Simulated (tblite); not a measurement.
# Molecular dynamics of C2H2Br2Cl2

- system: C2H2Br2Cl2, SMILES ClC(Cl)(Br)CBr
- method: GFN2-xTB Langevin dynamics, gas phase (tblite 0.8.0)

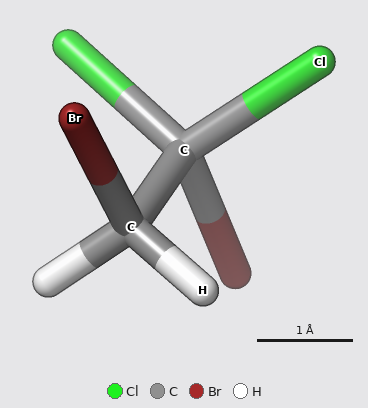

The input geometry (stick view, seen at an oblique angle). Bond lengths as drawn: Br–C 1.94 to 1.98 Å, C–C 1.51 Å, C–Cl 1.78 Å and C–H 1.09 Å.

## Input
```
{"job": {"dt": 1.5, "steps": 8000, "equilibration": 400, "friction": 0.005, "h_mass": 4.0, "temperature": 350, "xc": "GFN2-xTB", "basis": "xTB", "kind": "md"}, "charge": 0, "multiplicity": 1}
Cl    -0.607052    -0.767603     1.859666
C     -0.655672    -0.123633     0.205738
Cl    -1.402317    -1.315885    -0.876909
Br    -1.756933     1.527365     0.194635
C      0.720032     0.275313    -0.273289
Br     1.914290    -1.250507    -0.329912
H      0.664966     0.684170    -1.283091
H      1.158915     1.008430     0.404900
```

The first line tells a small driver script what to run in tblite; the rest is the geometry in Å.

Run on 1 CPU thread, shared host.

Launch command:
```bash
OMP_NUM_THREADS=1 python <driver script> task.json out
```

## Log
```
t/fs     T/K   E - E0/eV
     0.0    368.8     0.0000
   525.0    301.6     0.2453
  1050.0    365.0     0.2596
  1575.0    411.4     0.2782
  2100.0    303.7     0.3184
  2625.0    269.8     0.2991
  3150.0    283.4     0.3411
  3675.0    532.0     0.3393
  4200.0    227.3     0.3198
  4725.0    343.9     0.2793
  5250.0    278.7     0.2976
  5775.0    394.1     0.2161
  6300.0    312.6     0.3177
  6825.0    267.8     0.2395
  7350.0    441.5     0.4748
  7875.0    686.3     0.3006
  8400.0    404.7     0.2344
  8925.0    295.1     0.2984
  9450.0    334.1     0.2524
  9975.0    227.9     0.1217
 10500.0    250.6     0.3703
 11025.0    306.4     0.3048
 11550.0    269.2     0.5179
 12075.0    520.7     0.3829
 12600.0    278.0     0.1694
```

## Trajectory as extended XYZ (Å, eV, eV/Å), 25 frames, from step=0 to step=8400
```
8
Properties=species:S:1:pos:R:3:forces:R:3 step=0 time_fs=0.0 energy=-613.73870 temperature=368.8
Cl   -0.6071   -0.7676    1.8597    0.0000  -0.0020  -0.0020
C    -0.6557   -0.1236    0.2057   -0.0010   0.0010   0.0030
Cl   -1.4023   -1.3159   -0.8769   -0.0010   0.0000   0.0000
Br   -1.7569    1.5274    0.1946   -0.0010   0.0020   0.0020
C     0.7200    0.2753   -0.2733    0.0020  -0.0010  -0.0020
Br    1.9143   -1.2505   -0.3299    0.0020   0.0010   0.0030
H     0.6650    0.6842   -1.2831    0.0000  -0.0010  -0.0040
H     1.1589    1.0084    0.4049   -0.0010   0.0000   0.0010
8
Properties=species:S:1:pos:R:3:forces:R:3 step=350 time_fs=525.0 energy=-613.49343 temperature=301.6
Cl   -1.1578   -0.8307    1.4090    0.4760  -0.0140   0.1200
C    -0.5403   -0.1709   -0.0960   -1.3220   0.3630  -0.1300
Cl   -0.9497   -1.3878   -1.3908    0.5660   0.7920   0.4880
Br   -1.7182    1.5386   -0.3984    0.2070  -0.4260  -0.1980
C     0.8353    0.4193   -0.1110    0.3070  -0.1460  -0.5290
Br    2.1526   -0.9948    0.3445   -0.3010   0.5620  -0.0170
H     1.0371    0.7068   -1.1656    0.1110  -0.0690   0.5870
H     0.9452    1.3248    0.5429   -0.0440  -1.0620  -0.3200
8
Properties=species:S:1:pos:R:3:forces:R:3 step=700 time_fs=1050.0 energy=-613.47910 temperature=365.0
Cl   -1.5706   -0.5427    0.5185    0.0180  -0.0760   0.5000
C    -0.5621   -0.1888   -0.8509    0.2200   0.7960   0.0370
Cl   -0.5743   -1.5218   -1.9535   -0.0790  -0.3460  -0.4640
Br   -1.4003    1.5163   -1.7328    0.1900  -0.4190   0.0130
C     0.8585    0.2515   -0.5749    0.5830   1.8290   0.0940
Br    1.9631   -0.9637    0.4348   -0.0550  -0.5190  -0.1570
H     1.3296    0.4592   -1.5916   -0.2920  -0.2230   1.2940
H     0.9428    1.1864    0.1022   -0.5840  -1.0420  -1.3160
8
Properties=species:S:1:pos:R:3:forces:R:3 step=1050 time_fs=1575.0 energy=-613.46049 temperature=411.4
Cl   -0.0306    0.2748    1.5284   -0.0220  -0.2380   0.1280
C     0.1864   -0.0058   -0.1979    0.3710  -0.0120   0.3280
Cl    0.0657   -1.8153   -0.5678   -0.4350   1.1200   0.0780
Br   -1.1958    1.1347   -1.0908    0.3280  -0.5260  -0.1130
C     1.5881    0.4539   -0.6500   -1.5630  -0.1630   0.0900
Br    2.8569   -0.6656    0.2397    0.4310   0.3230  -0.1040
H     1.5194    0.2724   -1.7019    0.7640  -0.2970  -0.8950
H     1.7463    1.5275   -0.5224    0.1260  -0.2080   0.4870
8
Properties=species:S:1:pos:R:3:forces:R:3 step=1400 time_fs=2100.0 energy=-613.42034 temperature=303.7
Cl    0.7073    0.5155    2.3794   -0.3630  -0.0520   1.1910
C     0.7657   -0.0387    0.7942   -0.3240   0.0840  -1.7560
Cl   -0.3161   -1.4646    0.3792    0.8210   0.4420   0.5590
Br   -0.0039    1.4620   -0.3859   -0.1510  -0.0240  -0.0400
C     2.1873   -0.0933    0.2841    0.6890   0.1140   0.3470
Br    3.4241   -0.9567    1.5679   -0.2780  -0.0410  -0.2010
H     2.3169   -0.6543   -0.6504   -0.2020   0.4100   0.1690
H     2.5650    0.9620    0.2434   -0.1910  -0.9330  -0.2680
8
Properties=species:S:1:pos:R:3:forces:R:3 step=1750 time_fs=2625.0 energy=-613.43961 temperature=269.8
Cl    0.4271    0.1998    2.2139   -0.6260  -0.0460   0.4540
C     1.2354   -0.0542    0.6934    0.9150   0.1070   0.0290
Cl    1.0611   -1.7211    0.1103   -0.1350  -0.1600   0.0390
Br    0.3982    1.1666   -0.6022    0.2140   0.0850  -0.2050
C     2.7112    0.2477    0.8856    1.3610   1.2390   0.8800
Br    3.4041   -0.5100    2.6446   -0.2970   0.2030  -0.7350
H     3.4271   -0.1832    0.1833   -0.5490  -0.0970  -0.3030
H     3.0002    1.3567    0.9796   -0.8830  -1.3320  -0.1590
8
Properties=species:S:1:pos:R:3:forces:R:3 step=2100 time_fs=3150.0 energy=-613.39765 temperature=283.4
Cl    0.8877    1.0383    2.4421   -0.5100   0.2690  -0.1760
C     1.3690    0.2489    0.8850   -0.9740   0.8050   1.1110
Cl    0.5528   -1.2893    0.7271   -0.7160  -0.4940  -0.0650
Br    0.9324    1.4175   -0.5627   -0.1080   0.3700  -0.5630
C     2.7957   -0.0330    0.9569    2.0470  -0.2370  -0.6780
Br    3.2146   -0.8366    2.6142    0.4530  -0.8840   0.7980
H     2.9786   -0.7457    0.1509    0.5420  -0.1210  -0.0670
H     3.5470    0.7698    0.9025   -0.7340   0.2920  -0.3600
8
Properties=species:S:1:pos:R:3:forces:R:3 step=2450 time_fs=3675.0 energy=-613.39941 temperature=532.0
Cl    0.4503    1.4577    2.4215   -0.5050  -0.1860   0.3560
C     0.5314    0.5512    0.8503    0.9420  -0.3930   1.2930
Cl   -0.9548   -0.3595    0.5658    0.3040   0.1530  -0.1000
Br    0.8719    1.9827   -0.3916    0.0000  -0.0630  -0.7960
C     1.8240   -0.3023    1.0057   -1.1490  -1.2300  -1.9590
Br    1.7167   -1.7874    2.2445   -0.3250   0.0900   0.2810
H     2.0530   -0.8695    0.0257   -0.0450   1.3470   1.1360
H     2.5746    0.3481    1.3922    0.7780   0.2830  -0.2120
8
Properties=species:S:1:pos:R:3:forces:R:3 step=2800 time_fs=4200.0 energy=-613.41887 temperature=227.3
Cl    0.2617    0.6479    2.2571    0.6460  -0.4420   0.0580
C     0.7382    0.3762    0.5739   -1.4240  -0.2020  -1.1710
Cl   -0.7342   -0.3585   -0.2256    0.2040  -0.0070   0.0490
Br    0.9229    2.1648   -0.2324    0.2590   0.1640  -0.1120
C     1.9622   -0.4162    0.1607   -0.6700  -0.2740   1.6730
Br    1.8347   -2.3577    0.7170   -0.0260   0.9170  -0.4260
H     2.1694   -0.3286   -0.9009   -0.0010  -0.1560   0.1330
H     2.7002   -0.0129    0.8320    1.0110   0.0000  -0.2050
8
Properties=species:S:1:pos:R:3:forces:R:3 step=3150 time_fs=4725.0 energy=-613.45943 temperature=343.9
Cl    0.2402   -0.3775    2.2266    0.4730   0.2030   0.4490
C     0.8149    0.0367    0.6055   -1.6260  -0.8030  -0.2900
Cl   -0.5045   -0.7231   -0.4390    0.4050   0.2200  -0.2440
Br    0.8079    1.9340    0.3137    0.0060   0.4780  -0.0150
C     2.1555   -0.4803    0.2216   -0.4800  -1.0340   3.3560
Br    2.3629   -2.4109    0.6555   -0.0760   0.5260  -0.1920
H     2.3014   -0.3628   -0.7694    0.6730   0.3250  -3.1280
H     2.8625    0.0447    0.8438    0.6250   0.0850   0.0630
8
Properties=species:S:1:pos:R:3:forces:R:3 step=3500 time_fs=5250.0 energy=-613.44111 temperature=278.7
Cl    0.2847    0.0630    1.6666   -0.0350   0.1650   0.7700
C     0.7040   -0.1810    0.0155   -0.7800  -0.0160  -0.8720
Cl   -0.5272   -1.3129   -0.6456    0.3780   0.5130  -0.3230
Br    0.7105    1.7131   -0.8743   -0.2480  -0.6290  -0.0020
C     2.1084   -0.6199   -0.1570    0.7020  -0.1440   1.6420
Br    2.3740   -2.4591    0.5833   -0.0590   0.5470   0.0830
H     2.5312   -0.7520   -1.1284   -0.1860   0.4650  -0.7360
H     2.6608    0.1292    0.4702    0.2280  -0.8990  -0.5620
8
Properties=species:S:1:pos:R:3:forces:R:3 step=3850 time_fs=5775.0 energy=-613.52258 temperature=394.1
Cl    0.6458    1.1778    0.9660   -0.0050  -0.5220   0.3470
C     0.4684    0.1504   -0.4742    1.2270  -0.1590  -0.4890
Cl   -1.1914   -0.2775   -0.7368   -0.3420  -0.0060  -0.0880
Br    1.1926    1.3488   -1.9219   -0.1960  -0.0990  -0.3520
C     1.3735   -1.0991   -0.5734    0.7220   0.2220  -0.9660
Br    0.9594   -2.3660    0.8010   -0.1680  -0.2270   0.0820
H     1.2776   -1.5747   -1.6156   -0.2450   0.5360   1.4250
H     2.4732   -0.8867   -0.4668   -0.9930   0.2550   0.0410
8
Properties=species:S:1:pos:R:3:forces:R:3 step=4200 time_fs=6300.0 energy=-613.42104 temperature=312.6
Cl    1.6290    1.8931    0.0431   -0.3460  -0.2920  -0.1780
C     0.5696    0.9248   -1.0387   -0.3340   0.1900   0.1640
Cl   -1.1482    1.0036   -0.4827    0.4210   0.1450  -0.0910
Br    0.6725    1.6552   -2.8605    0.0230   0.2320  -0.0550
C     1.0027   -0.4920   -1.1681    2.4110  -1.7960  -0.1050
Br    0.5442   -1.6654    0.3401   -0.2220   0.2470  -0.0070
H     0.5908   -1.0078   -2.0807    0.3880   0.6250   0.8380
H     2.1985   -0.6240   -1.1325   -2.3410   0.6490  -0.5650
8
Properties=species:S:1:pos:R:3:forces:R:3 step=4550 time_fs=6825.0 energy=-613.49921 temperature=267.8
Cl   -0.0662    1.7728    0.8210   -0.5080  -0.4500  -0.7090
C    -0.2873    0.5384   -0.5561    1.0530   0.2730   0.8790
Cl   -1.9241   -0.1133   -0.6793    0.2030   0.1670   0.3000
Br    0.2165    1.3512   -2.2124   -0.0280   0.5540  -0.5960
C     0.7799   -0.5455   -0.3342   -0.1330   0.3420  -1.1570
Br    0.4662   -1.3648    1.3414    0.0260  -0.6280   0.3090
H     0.6551   -1.2047   -1.2318    0.2890  -0.1410   0.9920
H     1.8231   -0.1377   -0.3324   -0.9010  -0.1160  -0.0190
8
Properties=species:S:1:pos:R:3:forces:R:3 step=4900 time_fs=7350.0 energy=-613.26390 temperature=441.5
Cl    0.3251    1.1709    0.7116    0.1840   0.3230   0.5700
C    -0.5140    0.1643   -0.3937    0.1450   0.4160  -1.0710
Cl   -2.3149    0.2725   -0.0628    1.1010  -0.0390  -0.5550
Br    0.1469    0.9932   -2.2488   -0.7640  -0.4460   0.3690
C    -0.0526   -1.2683   -0.4248    0.3220  -0.5890   0.0180
Br   -0.0013   -1.7681    1.4357   -0.2920  -0.7470   0.4410
H    -0.8039   -1.8650   -0.9880    0.5920   0.1500   0.4270
H     1.0077   -1.5379   -0.7358   -1.2890   0.9320  -0.1990
8
Properties=species:S:1:pos:R:3:forces:R:3 step=5250 time_fs=7875.0 energy=-613.43809 temperature=686.3
Cl   -0.0705    0.7487    1.1262    0.5660   0.1760  -0.2060
C    -0.2548    0.0861   -0.4996   -0.7280  -0.2470  -0.1250
Cl   -1.9832    0.3319   -0.8692    0.0060  -0.3960  -0.2210
Br    0.7199    1.1629   -1.9934   -0.0720  -0.5390   0.7990
C     0.2209   -1.3663   -0.5443    0.6200   0.4120   0.1430
Br   -0.5069   -2.5012    0.9473   -0.0170   0.4980  -0.9080
H     0.1135   -1.8455   -1.5454   -0.2210   0.2770   0.8970
H     1.2838   -1.3111   -0.2565   -0.1540  -0.1820  -0.3790
8
Properties=species:S:1:pos:R:3:forces:R:3 step=5600 time_fs=8400.0 energy=-613.50429 temperature=404.7
Cl   -1.0520   -0.1290    1.7087    0.2460  -0.0830  -0.3520
C    -0.3670   -0.4402    0.0925   -1.4770   1.2730  -0.4480
Cl   -1.7725   -0.4499   -1.1408    0.5600   0.4480   0.5480
Br    0.8951    1.0166   -0.4067   -0.2230  -0.2620   0.1170
C     0.2965   -1.7291   -0.0593   -0.6420  -1.0130  -1.6730
Br   -0.9581   -3.1667    0.2156   -0.2950  -0.4710   0.3350
H     0.5518   -1.8716   -1.1358    0.4820   0.2360   0.7760
H     1.0632   -1.8844    0.6366    1.3500  -0.1270   0.6980
8
Properties=species:S:1:pos:R:3:forces:R:3 step=5950 time_fs=8925.0 energy=-613.44034 temperature=295.1
Cl   -1.3187   -0.4349    2.2152    0.0990  -0.0540  -0.3340
C    -0.7128   -0.4390    0.5133   -0.8800   1.2730   1.1770
Cl   -2.0369   -0.0777   -0.5715   -0.1560   0.3210  -0.1290
Br    0.7219    1.0212    0.4382   -0.3100  -0.3400  -0.1370
C    -0.0849   -1.6711    0.1384    0.6850  -2.7770   0.2610
Br   -1.2534   -3.3929    0.2278    0.2830   1.1450  -0.1550
H     0.2770   -1.6229   -0.8608    0.1370  -0.1040  -0.9600
H     0.7211   -2.0453    0.7676    0.1420   0.5360   0.2780
8
Properties=species:S:1:pos:R:3:forces:R:3 step=6300 time_fs=9450.0 energy=-613.48630 temperature=334.1
Cl   -1.2610   -0.7783    2.4501    0.0750  -0.1900   0.5430
C    -0.7256   -0.6781    0.8048    0.1040   0.3660  -0.8360
Cl   -2.1532   -0.3954   -0.2109   -0.0080  -0.0240  -0.2380
Br    0.5216    0.9161    0.6085   -0.1320  -0.1070   0.0170
C     0.0960   -1.8310    0.3395    1.2630  -1.8590  -0.0320
Br   -0.7709   -3.5989    0.5070   -0.4840   0.0550   0.2340
H     0.4101   -1.9482   -0.7362   -0.2590   1.1750   1.0000
H     0.9801   -1.9959    1.0178   -0.5590   0.5840  -0.6890
8
Properties=species:S:1:pos:R:3:forces:R:3 step=6650 time_fs=9975.0 energy=-613.61698 temperature=227.9
Cl   -2.2598   -1.2573    2.7218   -0.3660  -0.1400   0.5060
C    -1.3483   -0.9882    1.2544   -0.6720   1.1230   0.1490
Cl   -2.4801   -0.9195   -0.1075    0.1410  -0.1140  -0.1770
Br   -0.4792    0.8083    1.4391    0.0820   0.1020  -0.0940
C    -0.2595   -1.9466    1.1382    1.6010  -1.5420  -0.1980
Br   -0.9960   -3.7955    0.9027    0.2500   0.4990   0.1850
H     0.3802   -1.8087    0.2408   -0.3740   0.1360   0.4830
H     0.3900   -1.9530    2.0616   -0.6620  -0.0650  -0.8530
8
Properties=species:S:1:pos:R:3:forces:R:3 step=7000 time_fs=10500.0 energy=-613.36836 temperature=250.6
Cl   -3.4345   -1.1952    1.3811    1.0830   0.2860  -0.1410
C    -1.6801   -0.9765    0.7415   -1.4790  -1.0290  -0.8930
Cl   -1.8251   -0.7866   -1.0226   -0.0700   0.0560  -0.1110
Br   -0.7317    0.4532    1.4356    0.1880   1.4840   0.7610
C    -0.8444   -2.1511    1.0797    1.0740  -1.2620   0.2320
Br   -1.1677   -3.8682    0.0895   -0.2850   0.6830   0.5800
H     0.2061   -1.9764    0.8235   -0.0810   0.2160  -0.2260
H    -0.8238   -2.2968    2.1680   -0.4290  -0.4330  -0.2020
8
Properties=species:S:1:pos:R:3:forces:R:3 step=7350 time_fs=11025.0 energy=-613.43393 temperature=306.4
Cl   -3.0966   -2.1861    1.2417   -0.3240   0.0830  -0.1050
C    -1.7346   -1.6559    0.1945    0.2550  -0.3930   0.8430
Cl   -2.2806   -0.9552   -1.2427   -0.4190   0.4130  -1.0690
Br   -0.7087   -0.3132    1.2454    0.0750   0.2410   0.1530
C    -0.7919   -2.8171    0.0490    1.1560  -0.1420  -0.0350
Br   -1.2776   -4.2136   -1.2450    0.1250   0.5990  -0.0530
H     0.2822   -2.4904   -0.0096   -0.9020  -0.2880  -0.7670
H    -0.8394   -3.3579    0.9634    0.0340  -0.5130   1.0330
8
Properties=species:S:1:pos:R:3:forces:R:3 step=7700 time_fs=11550.0 energy=-613.22078 temperature=269.2
Cl   -2.5626   -2.4897    0.0496    0.1480  -0.2340   0.1550
C    -1.0587   -1.6733   -0.2992    2.2430  -1.4710  -1.3440
Cl   -1.1630   -0.8477   -1.8922   -0.5030   0.1140  -0.3370
Br   -0.5159   -0.4074    0.9404   -0.0350   1.2470   1.4270
C     0.3220   -2.5368   -0.4619   -0.5170   1.1010  -0.1220
Br    0.1560   -4.0821   -1.5824   -0.1570  -0.1540   0.0680
H     1.0088   -1.8368   -1.0019   -0.4500  -0.4610   0.3600
H     0.8374   -2.7853    0.4822   -0.7280  -0.1430  -0.2080
8
Properties=species:S:1:pos:R:3:forces:R:3 step=8050 time_fs=12075.0 energy=-613.35579 temperature=520.7
Cl   -2.5616   -2.5431   -0.2854   -1.3770  -0.6780   0.1030
C    -0.9426   -2.1025   -0.6008   -0.2240   1.0340  -0.7700
Cl   -0.8666   -1.3353   -2.2401    0.1780  -0.3200  -0.2440
Br   -0.4798   -0.7447    0.6249    0.4510   1.2540   1.0880
C     0.0080   -3.1740   -0.3660    3.3750  -1.0270   1.2290
Br   -0.1963   -4.7219   -1.5032   -0.1050  -0.0090  -0.0380
H     1.1270   -2.8115   -0.4692   -1.8780  -0.4360  -0.2290
H    -0.0006   -3.5150    0.7208   -0.4210   0.1830  -1.1390
8
Properties=species:S:1:pos:R:3:forces:R:3 step=8400 time_fs=12600.0 energy=-613.56926 temperature=278.0
Cl   -2.4915   -3.6326    0.4408    0.1560   0.4060  -0.3970
C    -1.1911   -2.8008   -0.4827    0.1350  -0.2210   0.7590
Cl   -1.7759   -1.5756   -1.6018   -0.1220  -0.5540  -0.0920
Br   -0.1468   -1.6800    0.9439   -0.0780  -0.5400  -0.4350
C    -0.2421   -3.8591   -1.0520   -0.1400   0.8790  -0.0990
Br   -1.1265   -5.2629   -2.0619   -0.0800   0.1630   0.1280
H     0.4432   -3.3832   -1.7570    0.1010  -0.0040   0.1350
H     0.2989   -4.3201   -0.2302    0.0270  -0.1290   0.0010
```

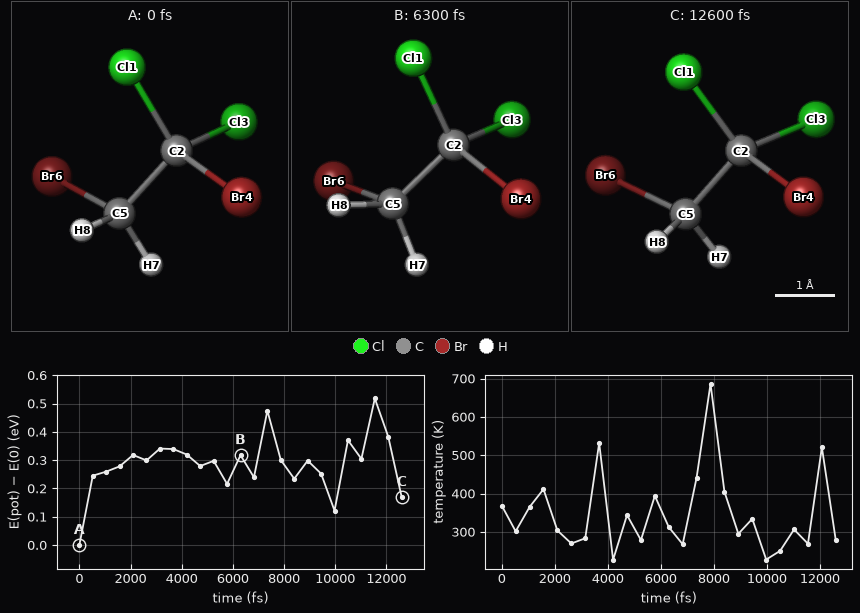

Frames of the molecular dynamics (ball-and-stick, seen at a tilt) above the curves, on which the letters mark them. The trajectory kept here has 25 frames over 12600 fs. The temperature starts at 369 K, ranges from 227 to 686 K and averages 353 K over the second half. The potential energy ends 0.169 eV above its first value. After an unweighted best fit of the last frame on the first, the root-mean-square displacement is 0.19 Å.

## Summary

```json
{"quantity": "outcome", "value": "finished"}
{"quantity": "mean temperature over the second half", "value": "353 K"}
{"quantity": "trajectory", "value": "25 frames kept, 12600 fs"}
{"quantity": "wall time", "value": "67 s"}
{"quantity": "peak memory", "value": "0.54 GiB"}
```

Hardware: one thread of AMD EPYC 7B13. The machine was shared with other jobs.
